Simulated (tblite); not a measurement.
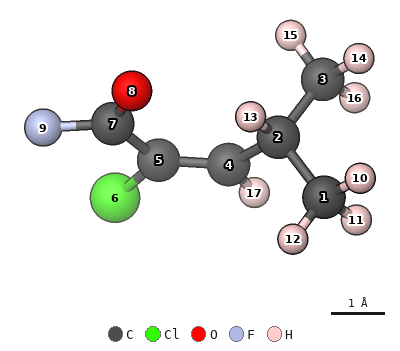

This is the input geometry for a relaxation of C$_{6}$H$_{8}$ClFO. A ball-and-stick model, seen from a free direction.

Method: tblite 0.8.0, GFN2-xTB geometry optimisation, gas phase.

```xyz
17

C    -1.4924   -1.2823   -0.0308
C    -0.6169   -0.0434   -0.2256
C    -1.4116    1.2279    0.0014
C     0.5428   -0.0881    0.7473
C     1.8605   -0.0132    0.5090
Cl    2.9665   -0.1162    1.8324
C     2.4991    0.1801   -0.8365
O     1.9234    0.3440   -1.8890
F     3.8444    0.1740   -0.8780
H    -2.3370   -1.2677   -0.7382
H    -1.9285   -1.3251    0.9779
H    -0.9364   -2.2043   -0.1956
H    -0.2727   -0.0560   -1.2420
H    -2.2538    1.2816   -0.7092
H    -0.8013    2.1278   -0.1580
H    -1.8351    1.2857    1.0247
H     0.2420   -0.2128    1.8005
```

> Where does the relaxation end?

Over 34 geometry steps the energy falls by 13.1 kJ/mol. F9 moves most after the best rigid fit: 0.099 Å. By element the largest moves are F 0.099 Å, C 0.078 Å, H 0.058 Å, O 0.049 Å, Cl 0.044 Å. Near-neighbour distances that change, for instance: C5–C7 1.502 → 1.465 Å, C7–O8 1.211 → 1.186 Å, C2–C4 1.514 → 1.491 Å, C3–H16 1.109 → 1.088 Å. Among the angles between lasting bonds that change: C5–C7–F9 116.9° → 112.2°, C5–C7–O8 126.4° → 129.1°, C1–C2–H13 107.1° → 109.4°.

History of the run:

```
step  E − E(0), kJ/mol
   0              0.00
   1             -4.50
   2             -8.45
   3             -9.47
   4            -11.59
   5            -12.02
   6            -12.21
   7            -12.48
   8            -12.70
   9            -12.84
  10            -12.91
  11            -12.96
  13            -13.02
  14            -13.04
  15            -13.06
  16            -13.07
  18            -13.10
  19            -13.10
  20            -13.11
  21            -13.11
  23            -13.12
  24            -13.12
  25            -13.13
  26            -13.13
  28            -13.13
  29            -13.14
  30            -13.14
  31            -13.14
  33            -13.15
  34            -13.15
```

The structure at the end:

```xyz
17

C    -1.4891   -1.2813   -0.0319
C    -0.6003   -0.0519   -0.2355
C    -1.3999    1.2342    0.0036
C     0.5230   -0.0991    0.7440
C     1.8352    0.0026    0.4935
Cl    2.9744   -0.0831    1.8044
C     2.4210    0.1802   -0.8379
O     1.8761    0.3341   -1.8800
F     3.7766    0.1560   -0.8087
H    -2.3152   -1.2597   -0.7375
H    -1.8960   -1.3006    0.9768
H    -0.9199   -2.1929   -0.1952
H    -0.2177   -0.0457   -1.2561
H    -2.2358    1.2791   -0.6893
H    -0.7710    2.1060   -0.1556
H    -1.7886    1.2633    1.0192
H     0.2203   -0.2292    1.7761
```

After the run, drawn alike:

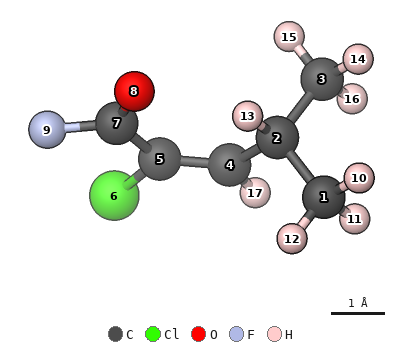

The GFN2-xTB geometry optimisation behind this (17 atoms in its input) took 0.58 s (wall time) on one thread of AMD EPYC 7571, with a peak memory of 0.18 GiB. The host was shared with other jobs, which can slow a run.
